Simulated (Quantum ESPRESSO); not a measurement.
# Bands of CdBr₂ along high-symmetry lines

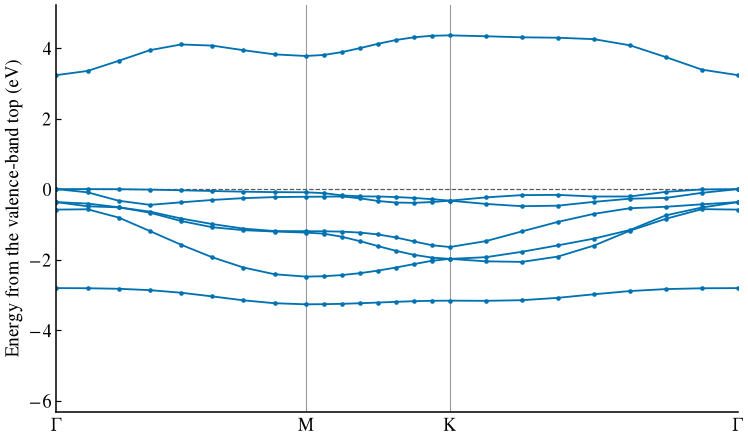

A single layer of CdBr₂ with a hexagonal cell, 3.1 Å from its lowest to its highest nuclei, with a = 4.066 Å in the plane. The plot shows bands taken from a PBE calculation by Quantum ESPRESSO (a plane-wave cutoff of 1279 eV). Dots are the computed points. Zero is the top of the valence band.

Both band edges lie at Γ on this path. The smallest gap on the path, 3.23 eV, is a vertical one to within 0.01 eV. The top valence bands (5 of them) reach down to −2.5 eV. A gap of 0.3 eV parts them from the next set. PBE as a rule gives too small a gap, so the measured one is probably larger. Spin–orbit coupling isn't included.

Wall times in the study that this comes from, which may hold more runs than are used here (Quantum ESPRESSO's pw.x, PBE, CdBr2, 3 atoms, cutoff 94 Ry), all on 8 MPI ranks of Arm Neoverse V2, shared host:

| run | k-mesh | wall time |
| --- | --- | --- |
| SCF | 9×9×1 | 30 s |
| bands at fixed density | – | 18 s |

Each time is that of one step. Some steps read the files of earlier runs, which need not all be listed here.

[This study's Quantum ESPRESSO runs used version 7.5.]
